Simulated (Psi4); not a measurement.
# Run report: CHClFGeN, geometry relaxation (part 1 of 4)

The run: geometry relaxation of CHClFGeN, SMILES N#[C][GeH]([F])[Cl]. Method and program: PBE0/def2-SVPD, RKS (Psi4 1.11).

The geometry comes from this level: PBE0-D4/def2-TZVP.

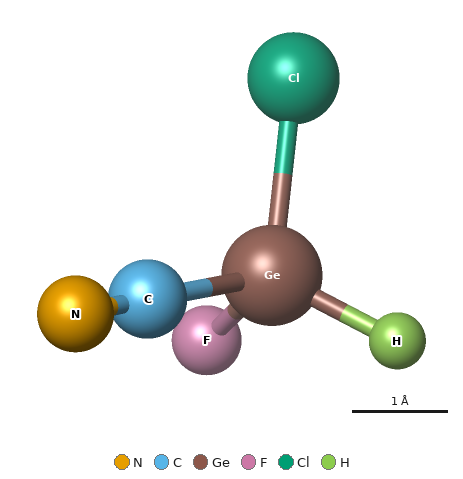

The input geometry (ball-and-stick view, seen at a tilt). Sticks mark near contacts. Bond lengths as drawn: Cl–Ge 2.11 Å, C–Ge 1.91 Å, C–N 1.15 Å, F–Ge 1.72 Å and Ge–H 1.52 Å.

Input file (calc.in)
```
memory 1.6 GB

molecule system {
  N     -1.95945702    -4.35959817     0.05801459
  C     -1.02801101    -2.39484992     0.07577802
  Ge     0.44805406     0.90310011     0.20352350
  F      3.58292073     0.47961249    -0.52269825
  Cl    -1.18599212     3.11445763    -2.69078103
  H      0.22166487     2.13614641     2.78885781
  units bohr
  symmetry c1
}

set {
  reference rks
}

optimize("pbe0/def2-SVPD")
print_variables()
```

Launch command:
```bash
psi4 -i calc.in -o calc.out -n 1
```

Output
```
Psi4 1.11 release

gradient() will perform analytic gradient computation.

   => Loading Basis Set <=

    Name: DEF2-SVPD
    Role: ORBITAL
    Keyword: BASIS

         ---------------------------------------------------------
                                   SCF
                              RKS Reference
                        1 Threads,   1525 MiB Core
         ---------------------------------------------------------

  ==> Geometry <==

    Molecular point group: c1
    Full point group: C1

    Geometry (in Bohr), charge = 0, multiplicity = 1:

       Center              X                  Y                   Z               Mass
    ------------   -----------------  -----------------  -----------------  -----------------
         N           -2.089648144128    -4.986753823838     0.603187120518    14.003074004430
         C           -1.158202134128    -3.022005573838     0.620950550518    12.000000000000
         GE           0.317862935872     0.275944456162     0.748696030518    73.921177761000
         F            3.452729605872    -0.147543163838     0.022474280518    18.998403162730
         CL          -1.316183244128     2.487301976162    -2.145608499482    34.968852682000
         H            0.091473745872     1.508990756162     3.334030340518     1.007825032230

  Running in c1 symmetry.

  Rotational constants: A =      0.12118  B =      0.06963  C =      0.05042 [cm^-1]
  Rotational constants: A =   3632.83780  B =   2087.59149  C =   1511.54754 [MHz]
  Nuclear repulsion =  429.988124937616362

  Charge       = 0
  Multiplicity = 1
  Electrons    = 72
  Nalpha       = 36
  Nbeta        = 36

  ==> Algorithm <==

  SCF Algorithm Type is DF.
  DIIS enabled.
  MOM disabled.
  Fractional occupation disabled.
  Guess Type is SAD.
  Energy threshold   = 1.00e-08
  Density threshold  = 1.00e-08
  Integral threshold = 1.00e-12

  ==> Primary Basis <==

  Basis Set: DEF2-SVPD
    Blend: DEF2-SVPD
    Number of shells: 54
    Number of basis functions: 136
    Number of Cartesian functions: 148
    Spherical Harmonics?: true
    Max angular momentum: 2

  ==> DFT Potential <==

   => LibXC <=

    Version 7.1.2

   => Composite Functional: PBE0 <=

    PBE0 Hyb-GGA Exchange-Correlation Functional

    Deriv               =              1
    GGA                 =           TRUE
    Meta                =          FALSE

    Exchange Hybrid     =           TRUE
    MP2 Hybrid          =          FALSE

   => Exchange Functionals <=

    0.7500   Perdew, Burke & Ernzerhof

   => Exact (HF) Exchange <=

    0.2500               HF

   => Correlation Functionals <=

    1.0000   Perdew, Burke & Ernzerhof

   => LibXC Density Thresholds  <==

    XC_HYB_GGA_XC_PBEH:  1.00E-15

   => Molecular Quadrature <=

    Radial Scheme          =       TREUTLER
    Pruning Scheme         =           NONE
    Nuclear Scheme         =       TREUTLER

    Blocking Scheme        =         OCTREE
    BS radius alpha        =              1
    Pruning alpha          =              1
    Radial Points          =             75
    Spherical Points       =            302
    Total Points           =         130743
    Total Blocks           =           1065
    Max Points             =            256
    Max Functions          =            133
    Weights Tolerance      =       1.00E-15

   => Loading Basis Set <=

    Name: (DEF2-SVPD AUX)
    Role: JKFIT
    Keyword: DF_BASIS_SCF

  ==> Integral Setup <==

  DFHelper Memory: AOs need 0.094 GiB; user supplied 0.716 GiB.
  SCF_SUBTYPE=INCORE selected. In-core MEM_DF algorithm will be used.
  Using in-core AOs.

  ==> MemDFJK: Density-Fitted J/K Matrices <==

    J tasked:                   Yes
    K tasked:                   Yes
    wK tasked:                   No
    Memory [MiB]:               733
    Algorithm:                 Core
    Schwarz Cutoff:           1E-12
    Mask sparsity (%):       2.0761
    Fitting Condition:        1E-10

   => Auxiliary Basis Set <=

  Basis Set: (DEF2-SVPD AUX)
    Blend: DEF2-UNIVERSAL-JKFIT
    Number of shells: 179
    Number of basis functions: 641
    Number of Cartesian functions: 821
    Spherical Harmonics?: true
    Max angular momentum: 5

  Cached 100.0% of DFT collocation blocks in 0.401 [GiB].

  Minimum eigenvalue in the overlap matrix is 3.2600905446E-04.
  Reciprocal condition number of the overlap matrix is 4.4784358618E-05.
    Using symmetric orthogonalization.

  ==> Pre-Iterations <==

  SCF Guess: Superposition of Atomic Densities via on-the-fly atomic UHF (no occupation information).

   -------------------------
    Irrep   Nso     Nmo
   -------------------------
     A        136     136
   -------------------------
    Total     136     136
   -------------------------

  ==> Iterations <==

                           Total Energy        Delta E     RMS |[F,P]|

   @DF-RKS iter SAD: -2725.78457011410592   -2.72578e+03   0.00000e+00
   @DF-RKS iter   1: -2728.11346586410491   -2.32890e+00   1.78022e-02 ADIIS/DIIS
   @DF-RKS iter   2: -2726.79565740534917    1.31781e+00   2.93578e-02 ADIIS/DIIS
   @DF-RKS iter   3: -2729.39454951657353   -2.59889e+00   1.51511e-03 ADIIS/DIIS
   @DF-RKS iter   4: -2729.38939138101750    5.15814e-03   1.48292e-03 ADIIS/DIIS
   @DF-RKS iter   5: -2729.40622036704690   -1.68290e-02   3.14787e-04 ADIIS/DIIS
   @DF-RKS iter   6: -2729.40698653975460   -7.66173e-04   8.61630e-05 DIIS
   @DF-RKS iter   7: -2729.40703657894755   -5.00392e-05   2.79577e-05 DIIS
   @DF-RKS iter   8: -2729.40704236365536   -5.78471e-06   3.01053e-06 DIIS
   @DF-RKS iter   9: -2729.40704246151017   -9.78548e-08   6.11435e-07 DIIS
   @DF-RKS iter  10: -2729.40704246490986   -3.39969e-09   1.91433e-07 DIIS
   @DF-RKS iter  11: -2729.40704246521591   -3.06045e-10   4.69123e-08 DIIS
   @DF-RKS iter  12: -2729.40704246523592   -2.00089e-11   1.38561e-08 DIIS
   @DF-RKS iter  13: -2729.40704246523728   -1.36424e-12   1.63981e-09 DIIS
  Energy and wave function converged.

  ==> Post-Iterations <==

   Electrons on quadrature grid:
      Ntotal   =   72.0000120989 ; deviation = 1.210e-05

    Orbital Energies [Eh]
    ---------------------

    Doubly Occupied:

       1A   -399.173214     2A   -101.728188     3A    -50.009164
       4A    -44.504266     5A    -44.503931     6A    -44.503074
       7A    -24.797053     8A    -14.434502     9A    -10.295469
      10A     -9.576710    11A     -7.316447    12A     -7.309384
      13A     -7.309073    14A     -6.396267    15A     -4.554956
      16A     -4.553802    17A     -4.550458    18A     -1.362560
      19A     -1.351963    20A     -1.348031    21A     -1.346954
      22A     -1.346547    23A     -1.198270    24A     -0.956831
      25A     -0.887432    26A     -0.658615    27A     -0.530893
      28A     -0.497022    29A     -0.487280    30A     -0.452144
      31A     -0.429459    32A     -0.407016    33A     -0.397655
      34A     -0.392824    35A     -0.379073    36A     -0.372474

    Virtual:

      37A     -0.060859    38A     -0.055025    39A     -0.024691
      40A      0.018786    41A      0.033985    42A      0.040406
      43A      0.062628    44A      0.077502    45A      0.080054
      46A      0.100966    47A      0.102820    48A      0.116868
      49A      0.133108    50A      0.137505    51A      0.153388
      52A      0.178318    53A      0.186677    54A      0.200336
      55A      0.209423    56A      0.223098    57A      0.228365
      58A      0.244635    59A      0.260775    60A      0.274329
      61A      0.286756    62A      0.295347    63A      0.303699
      64A      0.309996    65A      0.324225    66A      0.332987
      67A      0.354579    68A      0.359773    69A      0.397166
      70A      0.400040    71A      0.415254    72A      0.456006
      73A      0.478193    74A      0.488967    75A      0.503058
      76A      0.523718    77A      0.555952    78A      0.560305
      79A      0.593544    80A      0.601378    81A      0.635319
      82A      0.661974    83A      0.668747    84A      0.687864
      85A      0.712318    86A      0.720874    87A      0.743672
      88A      0.792367    89A      0.814467    90A      0.838548
      91A      0.853584    92A      0.884498    93A      0.895050
      94A      0.924019    95A      0.960538    96A      0.970040
      97A      0.985497    98A      1.002153    99A      1.034974
     100A      1.064281   101A      1.123609   102A      1.135330
     103A      1.148528   104A      1.187869   105A      1.204614
     106A      1.266474   107A      1.285225   108A      1.406336
     109A      1.479757   110A      1.550049   111A      1.571601
     112A      1.708310   113A      1.738672   114A      1.765948
     115A      1.783924   116A      1.813506   117A      1.819328
     118A      1.843694   119A      1.981194   120A      2.030205
     121A      2.431467   122A      2.433214   123A      2.479664
     124A      2.565760   125A      2.593379   126A      2.610991
     127A      2.665150   128A      2.800319   129A      2.913865
     130A      2.927132   131A      3.334523   132A      3.337964
     133A      3.374311   134A      3.391036   135A      3.484495
     136A      3.520424

    Final Occupation by Irrep:
              A
    DOCC [    36 ]
    NA   [    36 ]
    NB   [    36 ]

  @DF-RKS Final Energy: -2729.40704246523728

   => Energetics <=

    Nuclear Repulsion Energy =            429.9881249376163623
    One-Electron Energy =               -4649.2100951817783425
    Two-Electron Energy =                1587.8464669326383500
    DFT Exchange-Correlation Energy =     -98.0315391537139362
    Empirical Dispersion Energy =           0.0000000000000000
    VV10 Nonlocal Energy =                  0.0000000000000000
    Total Energy =                      -2729.4070424652368274

Computation Completed

Properties will be evaluated at   0.000000,   0.000000,   0.000000 [a0]

Properties computed using the SCF density matrix

 Multipole Moments:

 ------------------------------------------------------------------------------------
     Multipole            Electronic (a.u.)      Nuclear  (a.u.)        Total (a.u.)
 ------------------------------------------------------------------------------------

 L = 1.  Multiply by 2.5417464519 to convert [e a0] to [Debye]
 Dipole X            :          2.5711734           -2.6142108           -0.0430374
 Dipole Y            :          2.7441836           -1.7438517            1.0003319
 Dipole Z            :          1.6311791           -1.0327595            0.5984196
 Magnitude           :                                                    1.1664571

 ------------------------------------------------------------------------------------

	total time  =         13 seconds =       0.22 minutes

         ------------------------------------------------------------
                                   SCF GRAD
         ------------------------------------------------------------

  ==> Geometry <==

    Molecular point group: c1
    Full point group: C1

    Geometry (in Bohr), charge = 0, multiplicity = 1:

       Center              X                  Y                   Z               Mass
    ------------   -----------------  -----------------  -----------------  -----------------
         N           -2.089648144128    -4.986753823838     0.603187120518    14.003074004430
         C           -1.158202134128    -3.022005573838     0.620950550518    12.000000000000
         GE           0.317862935872     0.275944456162     0.748696030518    73.921177761000
         F            3.452729605872    -0.147543163838     0.022474280518    18.998403162730
         CL          -1.316183244128     2.487301976162    -2.145608499482    34.968852682000
         H            0.091473745872     1.508990756162     3.334030340518     1.007825032230

  Nuclear repulsion =  429.988124937616362

  ==> Basis Set <==

  Basis Set: DEF2-SVPD
    Blend: DEF2-SVPD
    Number of shells: 54
    Number of basis functions: 136
    Number of Cartesian functions: 148
    Spherical Harmonics?: true
    Max angular momentum: 2

  ==> DFJKGrad: Density-Fitted SCF Gradients <==

    Gradient:                    1
    J tasked:                  Yes
    K tasked:                  Yes
    wK tasked:                  No
    Integrals threads:           1
    Memory [MiB]:             1144
    Schwarz Cutoff:          1E-12
    Fitting Condition:       1E-10

   => Auxiliary Basis Set <=

  Basis Set: (DEF2-SVPD AUX)
    Blend: DEF2-UNIVERSAL-JKFIT
    Number of shells: 179
    Number of basis functions: 641
    Number of Cartesian functions: 821
    Spherical Harmonics?: true
    Max angular momentum: 5

   => Molecular Quadrature <=

    Radial Scheme          =       TREUTLER
    Pruning Scheme         =           NONE
    Nuclear Scheme         =       TREUTLER

    Blocking Scheme        =         OCTREE
    BS radius alpha        =              1
    Pruning alpha          =              1
    Radial Points          =             75
    Spherical Points       =            302
    Total Points           =         130743
    Total Blocks           =           1065
    Max Points             =            256
    Max Functions          =            133
    Weights Tolerance      =       1.00E-15

  -Total Gradient:
     Atom            X                  Y                   Z
    ------   -----------------  -----------------  -----------------
       1        0.007595948894     0.015896097827    -0.000019328165
       2       -0.007478073614    -0.015253652844     0.000077045187
       3        0.006593685320     0.002682283742    -0.007515358712
       4       -0.009265029954     0.001076307344     0.002056024732
       5        0.002711105216    -0.004320294656     0.005217691010
       6       -0.000095273029    -0.000287001494     0.000023563550

	total time  =          4 seconds =       0.07 minutes

    			-----------------------------------------

    			 OPTKING 3.0: for geometry optimizations

    			        with contributions from

    			-----------------------------------------

	                            ===> Fragment 1 <==

	 Z (Atomic Numbers)          Masses                          Geom
	       7.000000            14.003074         -2.08964814 -4.98675382  0.60318712
	       6.000000            12.000000         -1.15820213 -3.02200557  0.62095055
	      32.000000            73.921178          0.31786294  0.27594446  0.74869603
	       9.000000            18.998403          3.45272961 -0.14754316  0.02247428
	      17.000000            34.968853         -1.31618324  2.48730198 -2.14560850
	       1.000000             1.007825          0.09147375  1.50899076  3.33403034

	 - Coordinate -           - BOHR/RAD -       - ANG/DEG -
	 R(1,2)           =         2.174429           1.150658
	 R(2,3)           =         3.615461           1.913220
	 R(3,4)           =         3.245632           1.717515
	 R(3,5)           =         3.992143           2.112551
	 R(3,6)           =         2.873258           1.520462
	 L(1,2,3)         =         3.106720         178.001953
	 l(1,2,3)         =         3.141593         180.000000
	 B(2,3,4)         =         1.841495         105.509917
	 B(2,3,5)         =         1.888679         108.213316
	 B(2,3,6)         =         1.972604         113.021874
	 B(4,3,5)         =         1.881156         107.782304
	 B(4,3,6)         =         1.910735         109.477042
	 B(5,3,6)         =         1.963170         112.481375
```

Run time: the Psi4 run behind this (6 atoms in its input) took 59 s of wall time on one thread of Intel Xeon Platinum 8259CL (Skylake/Cascade Lake). The host was shared with other jobs, which can slow a run.
